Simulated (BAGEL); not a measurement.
# HF/STO-3G (density fitting with qzvpp-jkfit) run of C3H4ClF (SMILES C/C=C(\F)Cl)

What is the energy change on altering one bond length of C3H4ClF at HF/STO-3G (density fitting with qzvpp-jkfit)? 

Program for the calculation: BAGEL 1.2.2.

## Step 1: The molecule

C3H4ClF has 9 atoms, charge 0, and is taken as a singlet. SMILES: `C/C=C(\F)Cl`. The coordinates come from a GFN2-xTB relaxation.

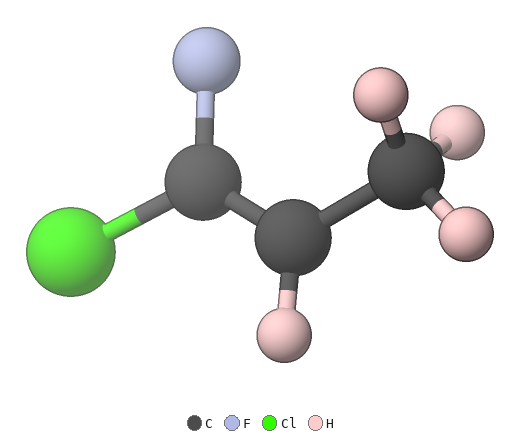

Viewed from a chosen angle; carbon dark grey, fluorine light blue, chlorine green, hydrogen pink.

## Step 2: A single-point energy at HF/STO-3G (density fitting with qzvpp-jkfit)

Input file job.json:

```json
{ "bagel" : [

{
  "title" : "molecule",
  "basis" : "sto-3g",
  "df_basis" : "qzvpp-jkfit",
  "angstrom" : "true",
  "geometry" : [
    { "atom" : "C", "xyz" : [      -0.378600,      -1.137660,       0.096920 ] },
    { "atom" : "C", "xyz" : [      -0.214320,       0.320190,       0.393790 ] },
    { "atom" : "C", "xyz" : [       0.551400,       1.119930,      -0.328600 ] },
    { "atom" : "F", "xyz" : [       1.244240,       0.676980,      -1.389110 ] },
    { "atom" : "Cl", "xyz" : [       0.788830,       2.799320,      -0.050830 ] },
    { "atom" : "H", "xyz" : [      -1.026970,      -1.602160,       0.832240 ] },
    { "atom" : "H", "xyz" : [       0.586730,      -1.641030,       0.107100 ] },
    { "atom" : "H", "xyz" : [      -0.809360,      -1.279000,      -0.893070 ] },
    { "atom" : "H", "xyz" : [      -0.741940,       0.743440,       1.231570 ] }
  ]
},

{ "title" : "hf" },

{ "title" : "print", "file" : "orbitals.molden", "orbitals" : "true" }

]}
```

Launch:

```bash
$ BAGEL_NUM_THREADS=1 BAGEL job.json > job.out
```

Output:

```text
* using 1 threads per process

  ===============================================================
  ===============================================================

  *** Geometry ***

  { "atom" : "C", "xyz" : [     -0.715450,     -2.149866,      0.183152 ] },
  { "atom" : "C", "xyz" : [     -0.405006,      0.605071,      0.744155 ] },
  { "atom" : "C", "xyz" : [      1.041995,      2.116361,     -0.620964 ] },
  { "atom" : "F", "xyz" : [      2.351273,      1.279307,     -2.625037 ] },
  { "atom" : "Cl", "xyz" : [      1.490673,      5.289948,     -0.096055 ] },
  { "atom" : "H", "xyz" : [     -1.940692,     -3.027644,      1.572706 ] },
  { "atom" : "H", "xyz" : [      1.108759,     -3.101097,      0.202390 ] },
  { "atom" : "H", "xyz" : [     -1.529469,     -2.416960,     -1.687658 ] },
  { "atom" : "H", "xyz" : [     -1.402063,      1.404898,      2.327330 ] },

  Number of auxiliary basis functions:      502

  Since a DF basis is specified, we compute 2- and 3-index integrals:
    o Being stored without compression. Storage requirement is 0.004 GB

  Number of basis functions:       33
  Number of electrons      :       48

    * METHOD: MOLECULE                             0.16

  *** RHF ***

  === Nuclear Repulsion ===
   213.4555838081

      * DIIS with orbital gradients will be used.

  === RHF iteration (sto-3g) ===
      0       -667.01108365          0.01716401           0.02
      1       -667.10485286          0.00676363           0.02
      2       -667.11814442          0.00129190           0.02
      3       -667.11913750          0.00045548           0.02
      4       -667.11925503          0.00010534           0.02
      5       -667.11926534          0.00002128           0.02
      6       -667.11926573          0.00000591           0.02
      7       -667.11926576          0.00000196           0.02
      8       -667.11926576          0.00000030           0.02
      9       -667.11926576          0.00000012           0.02
     10       -667.11926576          0.00000005           0.02
     11       -667.11926576          0.00000001           0.02
    * SCF iteration converged.

    * Permanent dipole moment:
           (    0.345221,     0.720371,    -0.198153) a.u.

    * METHOD: HF                                   0.32

    * METHOD: PRINT                                0.00

  ===============================================================
```

Run time: 0.74 s. Hardware: 1 thread of Arm Neoverse V2, shared host; peak memory 0.081 GiB.

## Step 3: The distorted shape at the same level

Input file hf.json:

```json
{ "bagel" : [

{
  "title" : "molecule",
  "basis" : "sto-3g",
  "df_basis" : "qzvpp-jkfit",
  "angstrom" : "true",
  "geometry" : [
    { "atom" : "C", "xyz" : [    0.138317,   -0.968050,    1.284920 ] },
    { "atom" : "C", "xyz" : [    0.302597,    0.489800,    1.581790 ] },
    { "atom" : "C", "xyz" : [    1.068317,    1.289540,    0.859400 ] },
    { "atom" : "F", "xyz" : [    1.761157,    0.846590,   -0.201110 ] },
    { "atom" : "Cl", "xyz" : [    1.305747,    2.968930,    1.137170 ] },
    { "atom" : "H", "xyz" : [   -0.510053,   -1.432550,    2.020240 ] },
    { "atom" : "H", "xyz" : [    1.103647,   -1.471420,    1.295100 ] },
    { "atom" : "H", "xyz" : [   -0.809360,   -1.279000,   -0.893070 ] },
    { "atom" : "H", "xyz" : [   -0.225023,    0.913050,    2.419570 ] }
  ]
},
{ "title" : "hf", "charge" : 0 },
{ "title" : "print", "file" : "orbitals.molden", "orbitals" : "true" }

]}
```

Launch:

```bash
$ BAGEL_NUM_THREADS=1 BAGEL hf.json > hf.out
```

Output:

```text
* using 1 threads per process

  ===============================================================
  ===============================================================

  *** Geometry ***

  { "atom" : "C", "xyz" : [      0.261381,     -1.829349,      2.428147 ] },
  { "atom" : "C", "xyz" : [      0.571825,      0.925588,      2.989150 ] },
  { "atom" : "C", "xyz" : [      2.018827,      2.436877,      1.624031 ] },
  { "atom" : "F", "xyz" : [      3.328104,      1.599823,     -0.380043 ] },
  { "atom" : "Cl", "xyz" : [      2.467504,      5.610465,      2.148940 ] },
  { "atom" : "H", "xyz" : [     -0.963860,     -2.707127,      3.817700 ] },
  { "atom" : "H", "xyz" : [      2.085591,     -2.780581,      2.447384 ] },
  { "atom" : "H", "xyz" : [     -1.529469,     -2.416960,     -1.687658 ] },
  { "atom" : "H", "xyz" : [     -0.425232,      1.725414,      4.572325 ] },

  Number of auxiliary basis functions:      502

  Since a DF basis is specified, we compute 2- and 3-index integrals:
    o Being stored without compression. Storage requirement is 0.004 GB

  Number of basis functions:       33
  Number of electrons      :       48

    * METHOD: MOLECULE                             0.16

  *** RHF ***

  === Nuclear Repulsion ===
   210.2888518405

      * DIIS with orbital gradients will be used.

  === RHF iteration (sto-3g) ===
      0       -666.51948827          0.02443734           0.02
      1       -666.65023970          0.01828864           0.02
      2       -666.80013208          0.00303606           0.02
      3       -666.80521933          0.00168329           0.02
      4       -666.80672770          0.00040188           0.02
      5       -666.80687033          0.00012365           0.02
      6       -666.80688047          0.00004366           0.02
      7       -666.80688164          0.00000690           0.02
      8       -666.80688166          0.00000262           0.02
      9       -666.80688167          0.00000088           0.02
     10       -666.80688167          0.00000020           0.02
     11       -666.80688167          0.00000010           0.02
     12       -666.80688167          0.00000003           0.02
     13       -666.80688167          0.00000001           0.02
     14       -666.80688167          0.00000000           0.02
    * SCF iteration converged.

    * Permanent dipole moment:
           (    0.149193,     0.503856,    -0.428551) a.u.

    * METHOD: HF                                   0.40

    * METHOD: PRINT                                0.00

  ===============================================================
```

Wall time 0.81 s (1 thread of Arm Neoverse V2, shared host); peak memory 0.081 GiB.

## Step 4: Summary of results

At HF/STO-3G (density fitting with qzvpp-jkfit):

| quantity | value |
| --- | --- |
| first shape: total energy | -667.11927 Eh |
| first shape: dipole moment | 2.09 D |
| first shape: HOMO energy | -8.25 eV |
| first shape: LUMO energy | 7.73 eV |
| first shape: HOMO–LUMO gap | 15.98 eV |
| distorted shape: total energy | -666.80688 Eh |
| distorted shape: dipole moment | 1.72 D |
| distorted shape: HOMO energy | -6.08 eV |
| distorted shape: LUMO energy | 2.68 eV |
| distorted shape: HOMO–LUMO gap | 8.76 eV |
| energy change with the C1–H8 bond stretched from 1.089 to 2.396 Å | 8.500 eV |

In words: One bond (distorted shape) is far stretched, which a spin-restricted single reference describes badly; a broken-symmetry solution may lie lower. With the C1–H8 bond stretched from 1.089 to 2.396 Å the energy rises by 8.50 eV (820 kJ/mol). The first shape isn't relaxed at this level, so the change isn't measured from a minimum. A restricted reference can't describe the breaking bond well at this length. The minimal basis adds a large error of its own.
